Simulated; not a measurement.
**LaBr3 (model cell, started as ReO3 type): phonon inputs changed**

Which inputs matter for the phonons of LaBr3 (model cell, started as ReO3 type), and which break the run?

Program: an electronic-structure code. Level of theory: DFT r2SCAN, scalar-relativistic, plane waves, PAW. Results are calculated unless marked as measured.

The structure was built from a prototype and need not be the compound's stable phase.

### Step 1. The starting structure

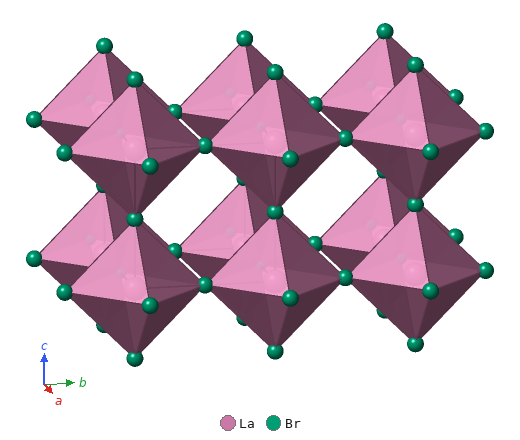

The cell as given, slightly off an axis (lanthanum pink, bromine teal). 1×2×1 cells are drawn. Some periodic images of atoms are drawn too.

### Step 2. Zone-centre response

The cell comes from relaxations at this level that are not shown. The zone centre is the only wavevector solved here; it holds the modes that light can see, as far as symmetry allows. The response to a homogeneous field gives the Born charges and the dielectric tensor.

input.yaml

```yaml
crystal:
  lattice:
    - [5.8714229559, 0.0, 0.0]
    - [0.0, 5.8714229559, 0.0]
    - [0.0, 0.0, 5.8714229559]
  atoms:
    - { symbol: La, position: [0.0, 0.0, 0.0] }
    - { symbol: Br, position: [0.5, 0.0, 0.0] }
    - { symbol: Br, position: [0.0, 0.5, 0.0] }
    - { symbol: Br, position: [0.0, 0.0, 0.5] }
kpoints:
  mp_grid: { grid: [6, 6, 6] }
hamiltonian:
  xc: r2scan
scf:
  occupations: { method: fixed }
output:
  eigenvalues: true
phonons:
  method: dfpt
  dielectric: true
  rigid_motions: translations
```

The run is started by

```
$ dft run input.yaml --threads 4 --pin off --max-ram 7168MiB --backend cpu --events-out ev --progress --plain --runs-dir out
```

Numbers of over 12 decimals in the logs are rounded to 6 here.

The program printed:

```text
Engine: dft, aarch64-unknown-linux-gnu
Pseudopotentials: kind: paw
Pseudopotential: La, paw, valence charge 11, recommended cutoff 500 eV (meta_gga), La.paw
Pseudopotential: Br, paw, valence charge 7, recommended cutoff 500 eV (meta_gga), Br.paw
Functional definition: r2SCAN
  parameter k0 = 0.174
  parameter k1 = 0.065
  parameter a1 = 4.9479
  exchange = r2scan_x(k0 = k0, k1 = k1, a1 = a1)
  correlation = r2scan_c
Crystal: 4 atoms, lattice volume = 202.409 Å³
Basis set: ecut = 500 eV, 5137 PW (Γ), exchange–correlation on 225×225×225 points (125 copies of the dense FFT grid, shifted against one another)
Bands: 20, of which v1, the nominal top of the filled ones, is band 16 counted from 1 (15 counted from 0)
Symmetry: 48 space group operations
k-points: 80 of 216 (irreducible under 2 space group operations, time reversal used)
Non-local potential: La, projectors of the file, l = 0: 3, l = 1: 2, l = 2: 2, l = 3: 3
Non-local potential: Br, projectors of the file, l = 0: 2, l = 1: 2, l = 2: 2
PAW form: soft (Blöchl's): semilocal exchange-correlation on the pseudo side does not see the compensation charge
PAW frozen core: La, regenerated for the run's functional (the file was generated under x = pbe(κ = 0.804, μ = 0.219515), c = pbe(β = 0.066725))
PAW frozen core: Br, regenerated for the run's functional (the file was generated under x = pbe(κ = 0.804, μ = 0.219515), c = pbe(β = 0.066725))
PAW one-centre angular grid: La, 974 points (default); XC on 160 Gauss nodes
PAW one-centre angular grid: Br, 302 points (default); XC on 160 Gauss nodes
Initial density: superposition of atomic densities (neutral atoms: chi_scale 0, normalization atom), corrected by the library's trained network
Initial wavefunctions: pseudopotential atomic-orbital guess
Functional: x = r2scan, c = r2scan; τ floored in thin density (d = 2e-4 eV/Å³)
SCF iter   1: F=—  HF=-14651.898939 eV  |F-HF|=—  |Δ(HF+E_count)|=         —  Δρ=5.23e-3  dr2=1.27e-1  dr2_τ=1.32e-2  ethr=1.77e-3  ⟨swp⟩=4.8  Hψ=6880  notcnv=0  defer=39
preconditioner: auto → Resta (q_TF=auto, 2.006 Å⁻¹)  ε∞=2.7  [insulator: Δε(μ)=4.296 eV  Ē_g=11.017 eV  n_scr=26 (ndim 8)  ℏωp=14.3 eV  f_vac=0.275  ε∞_Penn≈2.7  vacuum switching on, ρ_ref=8.8e-3 e/Å³]
SCF iter   2: F=—  HF=-14651.902546 eV  |F-HF|=—  |Δ(HF+E_count)|=   3.61e-3  Δρ=1.51e-3  dr2=9.87e-3  dr2_τ=1.22e-3  ethr=3.97e-4  ⟨swp⟩=3.0  Hψ=4061  notcnv=0  defer=37
SCF iter   3: F=—  HF=-14651.903348 eV  |F-HF|=—  |Δ(HF+E_count)|=   8.02e-4  Δρ=4.88e-4  dr2=7.39e-4  dr2_τ=2.77e-5  ethr=3.09e-5  ⟨swp⟩=3.9  Hψ=3476  notcnv=0  defer=148
SCF iter   4: F=—  HF=-14651.903998 eV  |F-HF|=—  |Δ(HF+E_count)|=   6.50e-4  Δρ=8.84e-5  dr2=4.74e-5  dr2_τ=1.06e-6  ethr=2.31e-6  ⟨swp⟩=2.2  Hψ=3188  notcnv=0  defer=83
SCF iter   5: F=—  HF=-14651.904030 eV  |F-HF|=—  |Δ(HF+E_count)|=   3.19e-5  Δρ=2.28e-5  dr2=1.25e-6  dr2_τ=6.25e-8  ethr=1.48e-7  ⟨swp⟩=2.0  Hψ=2850  notcnv=0  defer=83
SCF iter   6: F=—  HF=-14651.903998 eV  |F-HF|=—  |Δ(HF+E_count)|=   3.16e-5  Δρ=4.01e-6  dr2=3.32e-8  dr2_τ=1.59e-9  ethr=3.92e-9  ⟨swp⟩=2.0  Hψ=2880  notcnv=0  defer=14
SCF iter   7: F=—  HF=-14651.903998 eV  |F-HF|=—  |Δ(HF+E_count)|=   5.85e-8  Δρ=5.52e-7  dr2=8.62e-10  dr2_τ=7.53e-11  ethr=1.04e-10  ⟨swp⟩=2.0  Hψ=2880  notcnv=0  defer=14
SCF iter   8: F=-14651.903998 eV  HF=-14651.903998 eV  |F-HF|=2.00e-11  |Δ(HF+E_count)|=  7.73e-10  Δρ=1.26e-7  dr2=3.92e-11  dr2_τ=1.33e-12  ethr=1.00e-12  ⟨swp⟩=12.7  Hψ=12031  notcnv=0
SCF 1 converged in 8 iterations: F = -14651.903998 eV  dr2 = 3.92e-11
  greatest PAW one-centre occupation: 0.967 electrons in one spin orbital (limit 2), on the La atom at site 0 (counted from 0), in its partial waves of l = 0
DFPT response loops at Γ: preconditioner auto → none (the input reference at scf.mixing.eps_inf says where Resta's filter doesn't serve); β = 0.50; Broyden in place of MSR1
── the response to a field inside a basis, on 6×6×6 k-points: an SCF that follows is theirs, and a resumed run solves both again ──
Bands: 17, of which v1, the nominal top of the filled ones, is band 16 counted from 1 (15 counted from 0)
k-points: 10 of 216
Initial density: handed on by an earlier stage of this run
Initial wavefunctions: pseudopotential atomic-orbital guess (no wavefunctions were taken with the density)
Eigensolver: Dense (10 Hₖ)
SCF iter   1: F=—  HF=-14651.886694 eV  |F-HF|=—  |Δ(HF+E_count)|=         —  Δρ=8.46e-5  dr2=3.31e-6  dr2_τ=2.61e-6  ethr=1.00e-1
preconditioner: auto → Resta (q_TF=auto, 2.006 Å⁻¹)  ε∞=2.9  [insulator: Δε(μ)=4.036 eV  Ē_g=10.421 eV  n_scr=26 (ndim 8)  ℏωp=14.3 eV  f_vac=0.274  ε∞_Penn≈2.9]
SCF iter   2: F=—  HF=-14651.886705 eV  |F-HF|=—  |Δ(HF+E_count)|=   1.05e-5  Δρ=4.59e-5  dr2=1.07e-6  dr2_τ=7.99e-7  ethr=1.04e-8
SCF iter   3: F=-14651.886708 eV  HF=-14651.886708 eV  |F-HF|=1.87e-8  |Δ(HF+E_count)|=   3.50e-6  Δρ=2.34e-6  dr2=1.32e-8  dr2_τ=2.16e-9  ethr=3.35e-9
SCF 1 converged in 3 iterations: F = -14651.886708 eV  dr2 = 1.32e-8
DFPT response loops at Γ: mixed as the last ones told, above
SCF converged after 8 iterations
Free energy (F): -14651.903998 eV
Harris-Foulkes:  -14651.903998 eV  (|F-HF|=2.00e-11)
Internal energy: -14651.903998 eV  (E = F + TS)
E sigma→0 (E₀):  -14651.903998 eV
Fermi energy:    -0.552502 eV
--- Per-component energies (eV) ---
  E_band       = -274.615165
  E_kinetic    = 591.644491
  E_local      = -1838.921271  (includes V_loc(G=0)·N_el)
  E_nonlocal   = 305.028862
  E_hartree    = 620.783898
  E_xc         = -884.310529
  E_vxc        = -504.130578  (∫ρ·V_xc dr)
  E_paw        = -12248.932234  (= ΣΔE_a)
  E_vpaw       = -95.898816  (= ΣTr[D̂ρ^β])
  E_aug_tail   = -0.000000  (compensation charges beyond the density's cutoff)
  E_vtau       = 26.094486  (kinetic-family band-sum trace: ∫τ·v_τ [+ j·A + Jᵃ·Aᵃ] dr)
  E_ewald      = -1196.791146
  E_core_change = -0.406069  (= ΣΔE_core)
  E_smearing   = -0.000000  (= −TS)
  E_closure    = 0.000000  (closes the sum)
  Σ components = -14651.903998   (vs F -14651.903998, Δ=0.00e0)
--- Band table (eV; the first three rows and the last of 80) ---
  k-point 0: bands = [... 12 lower, -1.0937, -1.0788, -1.0788, -1.0788, 3.4810, 3.4810, 3.4810, 3.4970]
  k-point 1: bands = [... 12 lower, -1.1664, -1.0956, -1.0859, -1.0859, 3.4852, 3.4887, 3.4887, 3.4997]
  k-point 2: bands = [... 12 lower, -1.3320, -1.1285, -1.0841, -1.0841, 3.4893, 3.4924, 3.4924, 3.5095]
  k-point 79: bands = [... 12 lower, -2.1250, -0.5525, -0.5525, -0.5525, 3.4364, 3.4364, 3.4364, 3.4416]
--- Phonons (Γ-DFPT): 3 representative perturbations + reference, on 80 of 216 k-points (Σ response iterations 19) ---
  k mesh reduced under 2 symmetry operations, with k and −k counted as one. Each operation leaves every solved perturbation unchanged. A smaller set is not considered because the functional reads the kinetic-energy density
  ASR residual: 4.602e-5 → 0.000e0 eV/Å²; symmetrization residual: 2.611e-5 eV/Å²
  ASR residual per site (eV/Å²): 1.32e-5 4.60e-5 4.60e-5 4.60e-5
  Γ frequencies (cm⁻¹): 0.00 0.00 0.00 27.30 27.30 27.30 40.13 40.13 40.13 148.17 148.17 148.17
  ε∞ (high-frequency dielectric tensor):
        2.840057     0.000000     0.000000
        0.000000     2.840057     0.000000
        0.000000     0.000000     2.840057
  ε⁰ (static dielectric tensor: ions relaxed, cell fixed):
       10.323352     0.000000    -0.000000
        0.000000    10.323352     0.000000
       -0.000000     0.000000    10.323352
  ε⁰ − ε∞ (ionic part):
        7.483295     0.000000    -0.000000
        0.000000     7.483295     0.000000
       -0.000000     0.000000     7.483295
  softest optical mode at Γ: 27.30 cm⁻¹; the repairs (sum rule, projections) moved no ω² at Γ by more than (1.11 cm⁻¹)²
  Born effective charges Z* (e; rows j = field, columns β = displacement):
    site 0:
         4.44149   -0.00000   -0.00000
         0.00000    4.44149    0.00000
        -0.00000    0.00000    4.44149
    site 1:
        -3.46689   -0.00000   -0.00000
         0.00000   -0.48730    0.00000
        -0.00000    0.00000   -0.48730
    site 2:
        -0.48730   -0.00000   -0.00000
         0.00000   -3.46689    0.00000
         0.00000    0.00000   -0.48730
    site 3:
        -0.48730    0.00000    0.00000
        -0.00000   -0.48730    0.00000
        -0.00000    0.00000   -3.46689
  Z* charge neutrality: 3.230e-3 e pre-enforcement
  solved inside a basis spanned on kpoints, on 6×6×6 k-points, its susceptibility summed on 10×10×10: ε∞ is read to err by 9.1e-3, Z* by 1.9e-2 e (field_mesh: kpoints solves on kpoints); Z* is corrected for what the basis lacks
  optical modes at Γ without the LO–TO term, one row a degenerate level:
      ω (cm⁻¹)  modes    IR ((D/Å)²/amu)
         27.30      3             0.0000
         40.13      3             2.0682
        148.17      3            18.5835
  optical modes at Γ + LO–TO along q̂ = [1.0000, 0.0000, 0.0000]:
      ω (cm⁻¹)  modes    IR ((D/Å)²/amu)
         27.30      3             0.0000
         40.13      2             1.3788
         52.67      1             0.1381
        148.17      2            12.3890
        215.25      1             6.7458
  optical modes at Γ + LO–TO along q̂ = [0.0000, 1.0000, 0.0000]:
      ω (cm⁻¹)  modes    IR ((D/Å)²/amu)
         27.30      3             0.0000
         40.13      2             1.3788
         52.67      1             0.1381
        148.17      2            12.3890
        215.25      1             6.7458
  optical modes at Γ + LO–TO along q̂ = [0.0000, 0.0000, 1.0000]:
      ω (cm⁻¹)  modes    IR ((D/Å)²/amu)
         27.30      3             0.0000
         40.13      2             1.3788
         52.67      1             0.1381
        148.17      2            12.3890
        215.25      1             6.7458
```

Elapsed: 2.9 min, on 4 threads of Arm Neoverse V2, shared host; peak memory 4.3 GiB; 11 min of CPU time.

Reading the cycles: dr2 is the Hartree energy of the density residual (eV), the measure of convergence; HF is the Harris–Foulkes estimate of the energy, which meets the free energy F at convergence.

This step gave:

```
gap on the k-mesh                                       : 3.989 eV
volume per atom                                         : 50.60 Å³
sum-rule residual before enforcement                    : 4.60e-5 eV/Å²
miss of the charge sum rule                             : 0.003230 e
estimated error of the dielectric tensor                : 0.009070
estimated error of the Born charges                     : 0.01888 e
point group                                             : m-3m
highest optical mode at the zone centre (no LO-TO term) : 148.2 cm⁻¹
lowest optical zone-centre mode                         : 27.3 cm⁻¹
mean high-frequency dielectric constant                 : 2.840
largest Born charge (third of the trace)                : 4.441 e
mean static dielectric constant                         : 10.32
top of the zone-centre spectrum with the field          : 215.2 cm⁻¹
```

Without the LO-TO term. Patterns of degenerate modes are one choice out of their space. The modes at Γ (shares of kinetic energy by element, %):

```csv
mode,frequency (cm⁻¹),symmetry,La %,Br %
1,0.0,acoustic,37,63
2,0.0,acoustic,37,63
3,0.0,acoustic,37,63
4,27.3,T2u,0,100
5,27.3,T2u,0,100
6,27.3,T2u,0,100
7,40.1,T1u,35,65
8,40.1,T1u,35,65
9,40.1,T1u,35,65
10,148.2,T1u,28,72
11,148.2,T1u,28,72
12,148.2,T1u,28,72
```

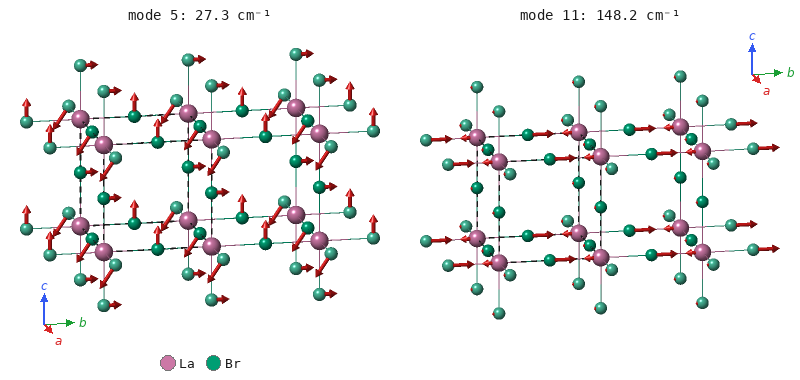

Displacement patterns of modes 5 and 11 at Γ; arrows are exaggerated. 1×2×1 cells are drawn. Some periodic images of atoms are drawn too.

Before it was imposed, the acoustic sum rule was missed by 4.6e-5 eV/Å² and the charge sum rule by 0.0032 e. Small misses are needed for a sound result but don't prove that mesh and cutoff are converged. The lowest optical mode is real, 27.3 cm⁻¹.

[end of part 1 of 2]

[Logs are printed without paths, hosts, clocks, repeated set-up lines and the standing remarks that a program may print on its own settings, such as how far it seeks lower states.]

[Hosts, paths, dates, database ids (printed as entryN), source tags and the programs' standing remarks are cut or masked in the printed files.]
